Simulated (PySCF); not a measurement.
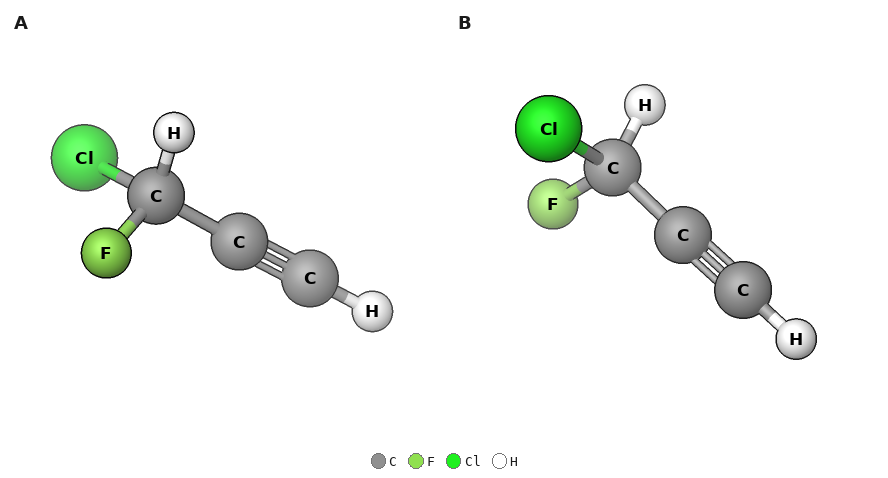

Atoms fade into the background with distance from the viewer. The computed structure is the end point of a PBE0-D3(BJ)/def2-SVP optimisation. No frequency run is at hand to confirm it as a minimum.

### Can A be turned into B by a rotation alone?

No. They are enantiomers, mirror images that no rotation superimposes: A is C#C[C@H](F)Cl (R), B is C#C[C@@H](F)Cl (S). Their energies are equal.

Time and hardware: the PBE0-D3(BJ)/def2-SVP geometry optimisation behind this (7 atoms in its input) took 16 s on one thread (processor not recorded).
